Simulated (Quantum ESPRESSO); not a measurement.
# GaAs, zinc blende or diamond type, strained in the (001) plane: a series in biaxial strain in the plane, part 5 of 6

Aim: how the results for GaAs, zinc blende or diamond type, strained in the (001) plane change with biaxial strain in the plane.

Quantum ESPRESSO 7.5; plane-wave DFT, PBE, GBRV ultrasoft pseudopotentials.

So far. Step 6 (Variable-cell relaxation, -3 %):  The last row is no step: it is a fresh SCF in the final cell with a new plane-wave basis, -3 meV from the row before.

## Step 9: Variable-cell relaxation, 3 %

Input file m7.relax.in:

```
&control
  prefix = 'm7.relax'
  outdir = './out'
  pseudo_dir = './pseudo'
  nstep = 40
  forc_conv_thr = 0.001
  calculation = 'vc-relax'
/
&system
  ibrav = 0
  nat = 4
  ntyp = 2
  ecutwfc = 50
  ecutrho = 250
  occupations = 'fixed'
/
&electrons
  conv_thr = 1e-10
  mixing_beta = 0.6
  electron_maxstep = 120
/
&ions
/
&cell
  cell_dofree = 'z'
  press_conv_thr = 0.3
/
ATOMIC_SPECIES
  Ga  69.7230  ga_pbe_v1.4.uspp.F.UPF
  As  74.9216  as_pbe_v1.uspp.F.UPF
CELL_PARAMETERS angstrom
  4.19053436189000 0.00000000000000 0.00000000000000
  0.00000000000000 4.19053436189000 0.00000000000000
  0.00000000000000 0.00000000000000 5.73360483900000
ATOMIC_POSITIONS crystal
  Ga  0.000000000000 0.000000000000 0.000000000000
  As  0.500000000000 0.000000000000 0.250000001500
  Ga  0.500000000000 0.500000000000 0.500000000000
  As  0.000000000000 0.500000000000 0.749999998500
K_POINTS automatic
  6 6 6 0 0 0
```

Run with:

```bash
OMP_NUM_THREADS=1 mpirun -n 4 pw.x -nk 4 -in m7.relax.in > m7.relax.out
```

Log:

```text
[banner, memory and clock lines left out]
Program PWSCF v.7.5 starts
[...]
Message from routine setup:
[...]
number of electrons       =        48.00
     number of Kohn-Sham states=           24
     kinetic-energy cutoff     =      50.0000  Ry
     charge density cutoff     =     250.0000  Ry
[...]
number of k points=    40
[...]
Dense  grid:    45347 G-vectors     FFT dimensions: (  40,  40,  60)
[...]
Starting wfcs are   32 randomized atomic wfcs
[...]
estimated scf accuracy    <      11.97557224 Ry
[...]
estimated scf accuracy    <       6.99612586 Ry
[...]
estimated scf accuracy    <       0.46534797 Ry
[...]
estimated scf accuracy    <       0.02269670 Ry
[...]
estimated scf accuracy    <       0.00014454 Ry
[...]
estimated scf accuracy    <       0.00004067 Ry
[...]
estimated scf accuracy    <       0.00001448 Ry
[...]
estimated scf accuracy    <       0.00000148 Ry
[...]
estimated scf accuracy    <       0.00000020 Ry
[...]
estimated scf accuracy    <       0.00000006 Ry
[...]
estimated scf accuracy    <       0.00000003 Ry
[...]
estimated scf accuracy    <          3.2E-10 Ry
[...]
estimated scf accuracy    <          1.1E-10 Ry
[...]
highest occupied level (ev):     5.9334
!    total energy              =    -911.32896604 Ry
     estimated scf accuracy    <          4.0E-11 Ry
[...]
one-electron contribution =    -836.02543267 Ry
     hartree contribution      =     431.87388709 Ry
     xc contribution           =    -160.08137893 Ry
     ewald contribution        =    -347.09604154 Ry
     convergence has been achieved in  14 iterations
[...]
Total force =     0.000000     Total SCF correction =     0.000001
[...]
estimated scf accuracy    <       0.00000158 Ry
[...]
estimated scf accuracy    <       0.00000022 Ry
[...]
estimated scf accuracy    <       0.00000003 Ry
[...]
estimated scf accuracy    <          3.0E-09 Ry
[...]
estimated scf accuracy    <          2.7E-10 Ry
[...]
highest occupied level (ev):     5.9678
!    total energy              =    -911.32927980 Ry
     estimated scf accuracy    <          7.7E-11 Ry
[...]
one-electron contribution =    -835.31135945 Ry
     hartree contribution      =     431.58228511 Ry
     xc contribution           =    -160.08821168 Ry
     ewald contribution        =    -347.51199377 Ry
     convergence has been achieved in   6 iterations
[...]
Total force =     0.000000     Total SCF correction =     0.000000
[...]
WARNING: bfgs curvature condition failed, Theta= 0.936
[...]
estimated scf accuracy    <       0.00000195 Ry
[...]
estimated scf accuracy    <       0.00000027 Ry
[...]
estimated scf accuracy    <       0.00000004 Ry
[...]
estimated scf accuracy    <          3.7E-09 Ry
[...]
estimated scf accuracy    <          3.5E-10 Ry
[...]
estimated scf accuracy    <          1.0E-10 Ry
[...]
estimated scf accuracy    <          3.2E-12 Ry
[...]
estimated scf accuracy    <          1.9E-12 Ry
[...]
highest occupied level (ev):     6.0058
!    total energy              =    -911.32956994 Ry
     estimated scf accuracy    <          7.1E-14 Ry
[...]
one-electron contribution =    -834.52021780 Ry
     hartree contribution      =     431.25901072 Ry
     xc contribution           =    -160.09574738 Ry
     ewald contribution        =    -347.97261549 Ry
     convergence has been achieved in   9 iterations
[...]
Total force =     0.000000     Total SCF correction =     0.000000
[...]
estimated scf accuracy    <       0.00000440 Ry
[...]
estimated scf accuracy    <       0.00000060 Ry
[...]
estimated scf accuracy    <       0.00000010 Ry
[...]
estimated scf accuracy    <          8.2E-09 Ry
[...]
estimated scf accuracy    <          7.8E-10 Ry
[...]
estimated scf accuracy    <          2.2E-10 Ry
[...]
estimated scf accuracy    <          1.0E-11 Ry
[...]
estimated scf accuracy    <          2.2E-12 Ry
[...]
highest occupied level (ev):     6.0637
!    total energy              =    -911.32989623 Ry
     estimated scf accuracy    <          5.1E-14 Ry
[...]
one-electron contribution =    -833.32290452 Ry
     hartree contribution      =     430.76977575 Ry
     xc contribution           =    -160.10709935 Ry
     ewald contribution        =    -348.66966811 Ry
     convergence has been achieved in   9 iterations
[...]
Total force =     0.000000     Total SCF correction =     0.000000
[...]
estimated scf accuracy    <       0.00001000 Ry
[...]
estimated scf accuracy    <       0.00000141 Ry
[...]
estimated scf accuracy    <       0.00000022 Ry
[...]
estimated scf accuracy    <       0.00000002 Ry
[...]
estimated scf accuracy    <          1.8E-09 Ry
[...]
estimated scf accuracy    <          5.9E-10 Ry
[...]
estimated scf accuracy    <          1.1E-11 Ry
[...]
estimated scf accuracy    <          1.4E-11 Ry
[...]
highest occupied level (ev):     6.1521
!    total energy              =    -911.33013782 Ry
     estimated scf accuracy    <          5.4E-13 Ry
[...]
one-electron contribution =    -831.50239789 Ry
     hartree contribution      =     430.02578927 Ry
     xc contribution           =    -160.12425376 Ry
     ewald contribution        =    -349.72927544 Ry
     convergence has been achieved in   9 iterations
[...]
Total force =     0.000000     Total SCF correction =     0.000000
[...]
estimated scf accuracy    <       0.00000094 Ry
[...]
estimated scf accuracy    <       0.00000013 Ry
[...]
estimated scf accuracy    <       0.00000002 Ry
[...]
estimated scf accuracy    <          1.6E-09 Ry
[...]
estimated scf accuracy    <          1.5E-10 Ry
[...]
estimated scf accuracy    <          4.5E-11 Ry
[...]
estimated scf accuracy    <          1.1E-12 Ry
[...]
estimated scf accuracy    <          1.0E-12 Ry
[...]
highest occupied level (ev):     6.1796
!    total energy              =    -911.33015171 Ry
     estimated scf accuracy    <          8.1E-14 Ry
[...]
one-electron contribution =    -830.93883614 Ry
     hartree contribution      =     429.79545615 Ry
     xc contribution           =    -160.12953725 Ry
     ewald contribution        =    -350.05723447 Ry
     convergence has been achieved in   9 iterations
[...]
Total force =     0.000000     Total SCF correction =     0.000000
[...]
number of electrons       =        48.00
     number of Kohn-Sham states=           24
     kinetic-energy cutoff     =      50.0000  Ry
     charge density cutoff     =     250.0000  Ry
[...]
number of k points=    40
[...]
Dense  grid:    44249 G-vectors     FFT dimensions: (  40,  40,  54)
[...]
Starting wfcs are   32 randomized atomic wfcs
[...]
estimated scf accuracy    <      14.22054147 Ry
[...]
estimated scf accuracy    <       9.11563018 Ry
[...]
```

Run time: 2.1 min. Hardware: 4 MPI ranks of Arm Neoverse V2, shared host; peak memory 0.48 GiB; 8.2 min of CPU time.

Step by step:

| step | energy less that of the first step (eV) | largest force (eV/Å) | volume (Å³) |
| --- | --- | --- | --- |
| 1 | 0.0000 | 0.0000 | 100.69 |
| 2 | -0.0043 | 0.0000 | 100.33 |
| 3 | -0.0082 | 0.0000 | 99.94 |
| 4 | -0.0127 | 0.0000 | 99.35 |
| 5 | -0.0159 | 0.0000 | 98.47 |
| 6 | -0.0161 | 0.0000 | 98.20 |
| 7 | -0.0143 | 0.0000 | 98.20 |

| conventional cell, symmetrised | before | after | change |
| --- | --- | --- | --- |
| a (Å) | 4.191 | 4.191 | +0.0 % |
| b (Å) | 4.191 | 4.191 | +0.0 % |
| c (Å) | 5.734 | 5.592 | -2.5 % |
| volume (Å³/atom) | 25.17 | 24.55 | -2.5 % |

The relaxed structure:

```cif
data_structure
_symmetry_space_group_name_H-M 'P 1'
_symmetry_Int_Tables_number 1
_cell_length_a 4.1905
_cell_length_b 4.1905
_cell_length_c 5.5923
_cell_angle_alpha 90.000
_cell_angle_beta 90.000
_cell_angle_gamma 90.000
_cell_volume 98.20
loop_
_atom_site_label
_atom_site_type_symbol
_atom_site_fract_x
_atom_site_fract_y
_atom_site_fract_z
_atom_site_occupancy
Ga1 Ga 0.00000 0.00000 0.00000 1
As2 As 0.50000 0.00000 0.25000 1
Ga3 Ga 0.50000 0.50000 0.50000 1
As4 As 0.00000 0.50000 0.75000 1
```

 The last row is no step: it is a fresh SCF in the final cell with a new plane-wave basis, +2 meV from the row before.

This step gave:

- free energy: -12399.2765 eV
- valence top, on the run's zero: 6.180 eV

## Step 10: Self-consistent run, 3 %

Input file m7.scf.in:

```
&control
  prefix = 'm7.scf'
  outdir = './out'
  pseudo_dir = './pseudo'
  calculation = 'scf'
  tprnfor = .true.
/
&system
  ibrav = 0
  nat = 4
  ntyp = 2
  ecutwfc = 40
  ecutrho = 200
  occupations = 'fixed'
  nbnd = 28
/
&electrons
  conv_thr = 1e-09
  mixing_beta = 0.6
  electron_maxstep = 120
/
ATOMIC_SPECIES
  Ga  69.7230  ga_pbe_v1.4.uspp.F.UPF
  As  74.9216  as_pbe_v1.uspp.F.UPF
CELL_PARAMETERS angstrom
  4.19053436200000 0.00000000000000 0.00000000000000
  0.00000000000000 4.19053436200000 0.00000000000000
  0.00000000000000 0.00000000000000 5.59225489200000
ATOMIC_POSITIONS crystal
  Ga  0.000000000000 0.000000000000 0.000000000000
  As  0.500000000000 0.000000000000 0.249999999700
  Ga  0.500000000000 0.500000000000 0.500000000000
  As  0.000000000000 0.500000000000 0.750000000300
K_POINTS automatic
  6 6 6 0 0 0
```

Run with:

```bash
OMP_NUM_THREADS=1 mpirun -n 4 pw.x -nk 4 -in m7.scf.in > m7.scf.out
```

Log:

```text
[banner, memory and clock lines left out]
Program PWSCF v.7.5 starts
[...]
Message from routine setup:
[...]
number of electrons       =        48.00
     number of Kohn-Sham states=           28
     kinetic-energy cutoff     =      40.0000  Ry
     charge density cutoff     =     200.0000  Ry
[...]
number of k points=    40
[...]
Dense  grid:    31667 G-vectors     FFT dimensions: (  36,  36,  48)
[...]
Starting wfcs are   32 randomized atomic wfcs
[...]
estimated scf accuracy    <      12.63088239 Ry
[...]
estimated scf accuracy    <       7.66573378 Ry
[...]
estimated scf accuracy    <       0.49435127 Ry
[...]
estimated scf accuracy    <       0.08705854 Ry
[...]
estimated scf accuracy    <       0.00015398 Ry
[...]
estimated scf accuracy    <       0.00011968 Ry
[...]
estimated scf accuracy    <       0.00003212 Ry
[...]
estimated scf accuracy    <       0.00002116 Ry
[...]
estimated scf accuracy    <       0.00000251 Ry
[...]
estimated scf accuracy    <       0.00000002 Ry
[...]
estimated scf accuracy    <          8.3E-09 Ry
[...]
estimated scf accuracy    <          1.6E-09 Ry
[...]
highest occupied, lowest unoccupied level (ev):     6.1803    6.4611
!    total energy              =    -911.32457527 Ry
     estimated scf accuracy    <          1.3E-11 Ry
[...]
one-electron contribution =    -830.94074140 Ry
     hartree contribution      =     429.80611166 Ry
     xc contribution           =    -160.13271106 Ry
     ewald contribution        =    -350.05723447 Ry
     convergence has been achieved in  13 iterations
[...]
Total force =     0.000000     Total SCF correction =     0.000002
[...]
```

Wall time 15 s (4 MPI ranks); peak memory 0.38 GiB.

This step gave:

| Quantity | Value |
| --- | --- |
| free energy | -12399.2025 eV |
| conduction bottom, on the run's zero | 6.461 eV |
| gap by band count | 0.2808 eV |

## Step 11: Complex bands with pwcond.x, 3 %

Input file m7.cbs.in:

```
&inputcond
  outdir = './out'
  prefixl = 'm7.scf'
  band_file = 'm7.cbs'
  ikind = 0
  ewind = 4.0
  epsproj = 1e-05
  nz1 = 7
  energy0 = 3.0
  denergy = -0.1
/
3
  0.00000000 0.00000000 1.00000000
  0.50000000 0.00000000 1.00000000
  0.50000000 0.50000000 1.00000000
41
```

Run with:

```bash
OMP_NUM_THREADS=1 mpirun -n 4 pwcond.x -in m7.cbs.in > m7.cbs.out
```

Log:

```text
[banner, memory and clock lines left out]
Program PWCOND v.7.5 starts
[citation notice left out]

[...]
./out/m7.scf.save/

     IMPORTANT: XC functional enforced from input :
     Exchange-correlation= PBE
                           (   1   4   3   4   0   0   0)
     Any further DFT definition will be discarded
     Please, verify this is what you really want

     Reading collected, re-writing distributed wavefunctions

===== INPUT FILE containing the left lead =====

     GEOMETRY:

     lattice parameter (alat)  =       7.9190  a.u.
[...]
0.3911714  -0.0000000   2.9000000
 Left moving states:
   k1(2pi/a)   k2(2pi/a)   E-Ef (eV)
  -0.3911714   0.0000000   2.9000000
[... further energies and points left out ...]
---  E-Ef =   -0.9000000  k =    0.5000000   0.5000000
---  ie =         40  ik =          3
 Nchannels of the left tip =            0
 Right moving states:
   k1(2pi/a)   k2(2pi/a)   E-Ef (eV)
 Left moving states:
   k1(2pi/a)   k2(2pi/a)   E-Ef (eV)

---  E-Ef =   -1.0000000  k =    0.5000000   0.5000000
---  ie =         41  ik =          3
 Nchannels of the left tip =            0
 Right moving states:
   k1(2pi/a)   k2(2pi/a)   E-Ef (eV)
 Left moving states:
   k1(2pi/a)   k2(2pi/a)   E-Ef (eV)

[...]
```

The job ended after 2.6 min (4 MPI ranks; peak memory 0.31 GiB).

K across = (0, 0) in the cell's reciprocal vectors; values within 0.0025 1/Å of each other count once, columns are sorted by size at each energy, a dash where no further value was kept. The Im kz of the slowest decaying states by energy, zero at the highest filled level of the SCF mesh:

| energy (eV) | decay 1 (Å⁻¹) | decay 2 (Å⁻¹) | decay 3 (Å⁻¹) |
| --- | --- | --- | --- |
| -1.00 | 0.711 | 1.45 | 1.80 |
| -0.80 | 0.68 | 1.43 | 1.78 |
| -0.50 | 0.631 | 1.41 | 1.75 |
| -0.30 | 0.595 | 1.40 | 1.73 |
| -0.10 | 0.558 | 1.38 | 1.71 |
| 0.00 | 0.009 | 0.538 | - |
| 0.20 | 0.017 | 0.139 | 0.495 |
| 0.40 | 0.189 | 0.449 | 1.34 |
| 0.60 | 0.222 | 0.397 | 1.33 |
| 0.90 | 0.255 | 0.301 | 1.30 |
| 1.10 | 0.212 | 0.27 | 1.29 |
| 1.40 | 0.284 | 1.26 | 1.56 |
| 1.60 | 0.289 | 1.25 | 1.54 |
| 1.80 | 0.291 | 1.23 | 1.52 |
| 2.10 | 0.288 | 1.20 | 1.49 |
| 2.30 | 0.048 | 0.282 | 1.19 |
| 2.50 | 0.08 | 0.273 | 1.17 |
| 2.80 | 0.078 | 0.253 | 1.14 |
| 3.00 | 0.026 | 0.235 | 1.12 |

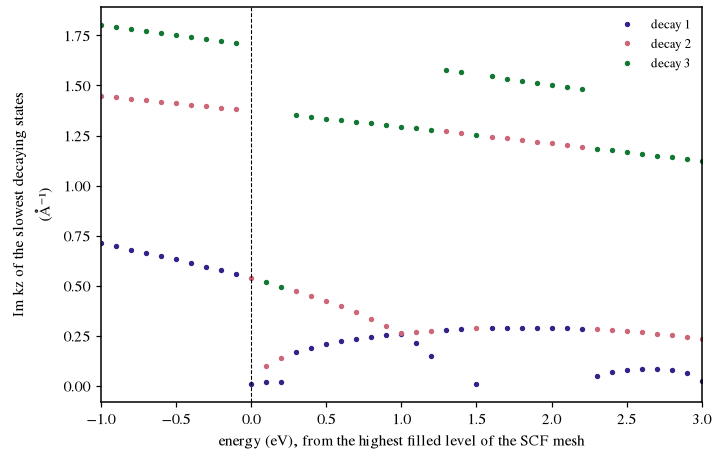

Im kz of the slowest decaying states against energy.

[end of part 5 of 6]

[Logs are printed without paths, hosts, clocks, repeated set-up lines and the standing remarks that a program may print on its own settings, such as how far it seeks lower states.]

[Hosts, paths, dates, database ids (printed as entryN), source tags and the programs' standing remarks are cut or masked in the printed files.]

[Maps of the electrostatic potential energy from the unnamed code leave out the sawtooth potential of an applied field or a dipole correction, so their vacuum need not be flat; planar profiles and work functions include it.]
